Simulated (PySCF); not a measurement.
**H10O2Si4 (SMILES [SiH3]O[SiH]([SiH3])O[SiH3]): density, localisation and related maps**

Input

```
{"job": {"kind": "nmr", "xc": "PBE0", "basis": "pcSseg-1"}, "charge": 0, "multiplicity": 1}
Si     0.538388    -0.799447    -0.643271
Si    -0.339293    -0.339290    -2.762958
O      1.297418     0.564604    -0.094045
Si     1.420536     1.833312     0.964729
O     -0.729563    -1.198878     0.344631
Si    -1.457560    -1.064889     1.828825
H      1.529838    -1.913503    -0.616071
H     -1.263111     0.832822    -2.653361
H      0.753088    -0.001422    -3.727520
H     -1.104063    -1.509867    -3.293582
H      1.293851     1.344582     2.371418
H      2.752547     2.474687     0.779925
H      0.344130     2.833754     0.700725
H     -0.662167    -1.784968     2.867835
H     -1.564847     0.375217     2.214607
H     -2.820723    -1.658036     1.740299
```

Run with:

```sh
OMP_NUM_THREADS=1 python cluster_run.py task.json out
```

Geometry: PBE0-D3(BJ)/def2-SVP.

Theory: PBE0/pcSseg-1, SCF density, gas phase, non-relativistic in PySCF 2.14.0.

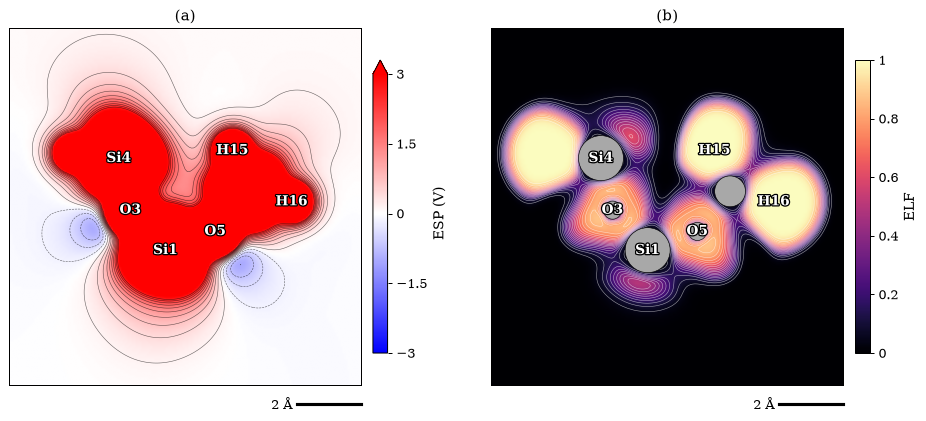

Figure 1. (a) molecular electrostatic potential; (b) electron localisation function on the plane of atoms Si1, O3 and Si4. Grey discs cover the atomic cores in the ELF map.

**Describe what can be read from this map.**

The section cuts through Si, O and H sites.
Si–O (1.65 Å): the ELF peaks at about 0.85 between the atoms, as expected for a shared but strongly polarised pair.
The ELF also peaks beside O5 and O3, away from the bonds: lone-pair regions.
In this plane, outside the dense part of the molecule, the potential is most negative (−1.0 V) near O5.

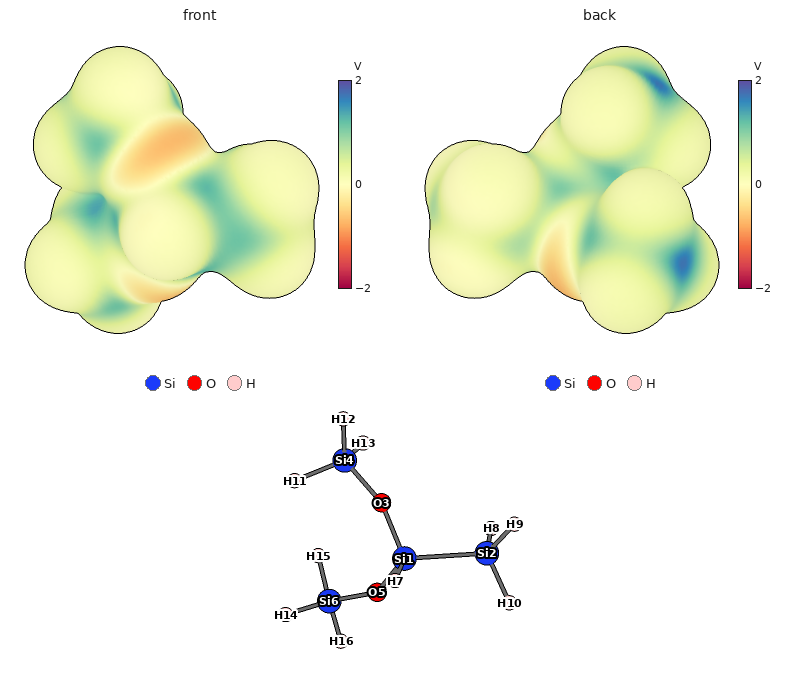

Figure 2. The molecular electrostatic potential painted on the density surface at 0.002 e/bohr³, seen from the front and from behind; the colour scale runs from red (negative) to blue (positive). The bare structure is drawn below in the same view.

**Where is the surface potential most negative and most positive?**

The most negative region (about −0.7 V, or −16 kcal/mol for a unit charge) lies over O3 and O5, the most positive (about +1.6 V, or +37 kcal/mol for a unit charge) over Si4 and Si6.

Time and hardware: the PBE0/pcSseg-1 NMR shielding run behind this (16 atoms in its input) needed 40 s on one thread of Arm Neoverse V1, with a peak memory of 1 GiB. The host was shared with other jobs, which can slow a run.
